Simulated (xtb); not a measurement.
# CH4ClFOSn (SMILES [CH3][Sn]([OH])([F])[Cl]): levels of theory compared

Aim: a comparison of 3 runs (GFN-FF, GFN2-xTB, GFN1-xTB) of CH4ClFOSn. 

Program for the calculation: xtb 6.7.1.

3 further runs of the same task are left out: 3 set aside as unsound or not needed.

## 1. The system as given

The species is CH4ClFOSn (9 atoms), meant as a singlet with charge 0. As SMILES, `[CH3][Sn]([OH])([F])[Cl]`. Geometry: relaxed at PBE0-D4/def2-TZVP. This is one conformer, not always the lowest.

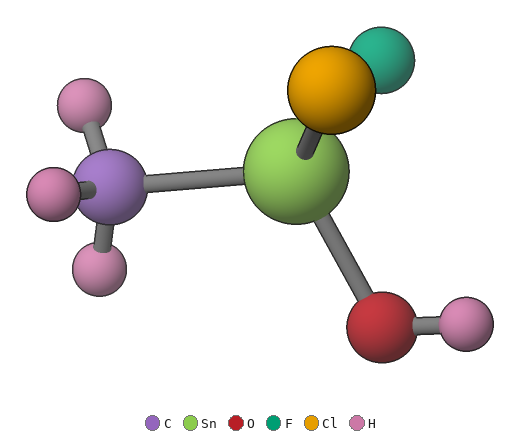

The structure, seen from a chosen angle (carbon purple, tin green, oxygen red, fluorine teal, chlorine amber, hydrogen pink).

## 2. Energy and forces at GFN-FF (run 1)

Contents of input.inp:

```
$chrg 0
$spin 0
$end
```

Contents of coord:

```
$coord
     -2.799818226246      0.002267671350     -0.538760918131  c
      1.160480813133      0.210704462896     -0.205791174972  sn
      2.387857931077     -1.651620632923      2.703064248665  o
      2.769582608252     -1.274242325835     -3.085166871064  f
      2.830431789464      4.248860218609     -0.080691305522  cl
     -3.631297721081      1.722296389984      0.223554600543  h
     -3.276218182264     -0.197665352636     -2.530343280874  h
     -3.453852437979     -1.636880769151      0.520241602109  h
      4.180074187672     -1.511025009251      2.961389809901  h
$end
```

Launch:

```bash
$ xtb -I input.inp --gff --grad -- coord > run.log
```

Output:

```text
* xtb version 6.7.1
[...]
         ::                     SUMMARY                     ::
         :::::::::::::::::::::::::::::::::::::::::::::::::::::
         :: total energy              -0.900223693726 Eh    ::
         :: gradient norm              0.026362873914 Eh/a0 ::
         ::.................................................::
         :: bond energy               -0.850281098478 Eh    ::
         :: angle energy               0.001124750128 Eh    ::
         :: torsion energy             0.001563780374 Eh    ::
         :: repulsion energy           0.067279866589 Eh    ::
         :: electrostat energy        -0.115924967058 Eh    ::
         :: dispersion energy         -0.003945462223 Eh    ::
         :: HB energy                 -0.000000225360 Eh    ::
         :: XB energy                  0.000000000000 Eh    ::
         :: bonded atm energy         -0.000040337698 Eh    ::
         :: external energy            0.000000000000 Eh    ::
         :: add. restraining           0.000000000000 Eh    ::
         :: total charge              -0.000000000000 e     ::
[...]
molecular dipole:
                 x           y           z       tot (Debye)
 q only:       -1.000       0.174       0.375       2.751
           -------------------------------------------------
          | TOTAL ENERGY               -0.900223693726 Eh   |
          | GRADIENT NORM               0.026362873914 Eh/α |
           -------------------------------------------------
########################################################################
[WARNING] Runtime exception occurred
-1- gfnff_setup: Could not read topology file.
########################################################################
[...]
```

Standard error:

```text
normal termination of xtb
```

It took 0.051 s on 1 thread of Intel Xeon Platinum 8259CL at 2.50GHz (Skylake/Cascade Lake), shared host.

## 3. Energy and gradient at GFN2-xTB (run 2)

Contents of .CHRG:

```
0
```

Contents of .UHF:

```
0
```

Contents of in.coord:

```
$coord angs
    -1.4816000     0.0012000    -0.2851000  C
     0.6141000     0.1115000    -0.1089000  Sn
     1.2636000    -0.8740000     1.4304000  O
     1.4656000    -0.6743000    -1.6326000  F
     1.4978000     2.2484000    -0.0427000  Cl
    -1.9216000     0.9114000     0.1183000  H
    -1.7337000    -0.1046000    -1.3390000  H
    -1.8277000    -0.8662000     0.2753000  H
     2.2120000    -0.7996000     1.5671000  H
$end
```

Launch:

```bash
$ xtb --gfn2 --grad -v -- in.coord > xtb.out 2> xtb.err
```

Output:

```text
* xtb version 6.7.1
[...]
          :  # basis functions                  36          :
[...]
          :  # electrons                        32          :
[...]
          :  Hamiltonian                  GFN2-xTB          :
[...]
          :  net charge                          0          :
          :  unpaired electrons                  0          :
[...]
   *** convergence criteria satisfied after 18 iterations ***
[...]
         ::                     SUMMARY                     ::
         :::::::::::::::::::::::::::::::::::::::::::::::::::::
         :: total energy             -19.678656771016 Eh    ::
         :: gradient norm              0.028287923970 Eh/a0 ::
         :: HOMO-LUMO gap              4.080899002318 eV    ::
         ::.................................................::
         :: HOMO orbital eigv.       -12.016709971651 eV    ::
         :: LUMO orbital eigv.        -7.935810969333 eV    ::
         ::.................................................::
         :: SCC energy               -19.758199026602 Eh    ::
         :: -> isotropic ES            0.033110259890 Eh    ::
         :: -> anisotropic ES         -0.000872768933 Eh    ::
         :: -> anisotropic XC          0.001232895872 Eh    ::
         :: -> dispersion             -0.005505451233 Eh    ::
         :: repulsion energy           0.079542255586 Eh    ::
         :: add. restraining           0.000000000000 Eh    ::
         :: total charge              -0.000000000000 e     ::
[...]
        16        2.0000           -0.4416060             -12.0167 (HOMO)
        17                         -0.2916357              -7.9358 (LUMO)
[...]
     #   Z          covCN         q      C6AA      α(0)
     1   6 C        3.660    -0.130    23.305     6.927
     2  50 Sn       3.211     0.489   343.234    35.492
     3   8 O        1.578    -0.480    22.518     6.403
     4   9 F        0.710    -0.309    12.430     4.163
     5  17 Cl       0.808    -0.172   104.451    15.634
     6   1 H        0.927     0.089     1.887     2.148
     7   1 H        0.927     0.095     1.836     2.119
     8   1 H        0.927     0.099     1.790     2.092
     9   1 H        0.831     0.319     0.662     1.276
[...]
          | TOTAL ENERGY              -19.678656771016 Eh   |
          | GRADIENT NORM               0.028287923970 Eh/α |
          | HOMO-LUMO GAP               4.080899002318 eV   |
           -------------------------------------------------
[...]
```

Standard error:

```text
normal termination of xtb
```

Run time: 0.051 s. Hardware: 1 thread of Intel Xeon Platinum 8259CL at 2.50GHz (Skylake/Cascade Lake), shared host.

## 4. Energy and forces at GFN1-xTB (run 3)

input.inp is that of step 2.

Contents of input.xyz:

```xyz
9

C     -1.48160     0.00120    -0.28510
Sn     0.61410     0.11150    -0.10890
O      1.26360    -0.87400     1.43040
F      1.46560    -0.67430    -1.63260
Cl     1.49780     2.24840    -0.04270
H     -1.92160     0.91140     0.11830
H     -1.73370    -0.10460    -1.33900
H     -1.82770    -0.86620     0.27530
H      2.21200    -0.79960     1.56710
```

Launch:

```bash
$ xtb input.xyz --gfn1 --json --input input.inp --grad -P 1 > input.out
```

Output:

```text
* xtb version 6.7.1
[...]
          :  # basis functions                  40          :
[...]
          :  # electrons                        32          :
[...]
          :  Hamiltonian                  GFN1-xTB          :
[...]
          :  net charge                          0          :
          :  unpaired electrons                  0          :
[...]
   *** convergence criteria satisfied after 10 iterations ***
[...]
         ::                     SUMMARY                     ::
         :::::::::::::::::::::::::::::::::::::::::::::::::::::
         :: total energy             -20.894544043371 Eh    ::
         :: gradient norm              0.026845117761 Eh/a0 ::
         :: HOMO-LUMO gap              4.219079692329 eV    ::
         ::.................................................::
         :: SCC energy               -20.976946888149 Eh    ::
         :: -> electrostatic           0.070599472075 Eh    ::
         :: repulsion energy           0.085339120936 Eh    ::
         :: dispersion energy         -0.002936276158 Eh    ::
         :: halogen bond corr.         0.000000000000 Eh    ::
         :: add. restraining           0.000000000000 Eh    ::
         :: total charge               0.000000000000 e     ::
         :::::::::::::::::::::::::::::::::::::::::::::::::::::
[...]
        16        2.0000           -0.4757485             -12.9458 (HOMO)
        17                         -0.3207002              -8.7267 (LUMO)
[...]
     #   Z sym  total        # sym  WBO       # sym  WBO       # sym  WBO
 ---------------------------------------------------------------------------
     1   6 C    3.971 --     6 H    0.998     7 H    0.998     8 H    0.997
                             2 Sn   0.421     5 Cl   0.242     3 O    0.160
                             4 F    0.151
     2  50 Sn   2.891 --     3 O    0.868     5 Cl   0.822     4 F    0.795
                             1 C    0.421
     3   8 O    2.084 --     9 H    0.873     2 Sn   0.868     1 C    0.160
                             5 Cl   0.107
     4   9 F    1.114 --     2 Sn   0.795     1 C    0.151
     5  17 Cl   1.269 --     2 Sn   0.822     1 C    0.242     3 O    0.107
     6   1 H    0.998 --     1 C    0.998
     7   1 H    0.996 --     1 C    0.998
     8   1 H    0.995 --     1 C    0.997
     9   1 H    0.880 --     3 O    0.873
[...]
          | TOTAL ENERGY              -20.894544043371 Eh   |
          | GRADIENT NORM               0.026845117761 Eh/α |
          | HOMO-LUMO GAP               4.219079692329 eV   |
           -------------------------------------------------
[...]
```

Standard error:

```text
normal termination of xtb
```

It took 0.084 s on 1 thread of Intel Xeon Platinum 8259CL at 2.50GHz (Skylake/Cascade Lake), shared host.

## 5. Overview of the runs

```csv
run,level,energy (Eh),dipole moment (D),dispersion energy (kJ/mol),largest force (eV/Å),wall time
1,GFN-FF,-0.900224,2.75,-10.36,0.807,0.051 s
2,GFN2-xTB,-19.678657,3.45,-14.45,0.931,0.051 s
3,GFN1-xTB,-20.894544,3.66,-7.71,0.925,0.084 s
```

## 6. Outcome

```
                       quantity         value
            run 3: total energy  -20.89454 Eh
           run 3: dipole moment        3.66 D
             run 3: HOMO energy     -12.95 eV
             run 3: LUMO energy      -8.73 eV
           run 3: HOMO–LUMO gap       4.22 eV
       run 3: dispersion energy  -7.71 kJ/mol
run 3: largest force on an atom    0.925 eV/Å
```

The dipole moment (its size) runs from 2.75 D (GFN-FF) to 3.66 D (GFN1-xTB). Force-field and semi-empirical energies have zeros of their own, so their totals don't compare. All runs together took 0.19 s, the longest 0.084 s.
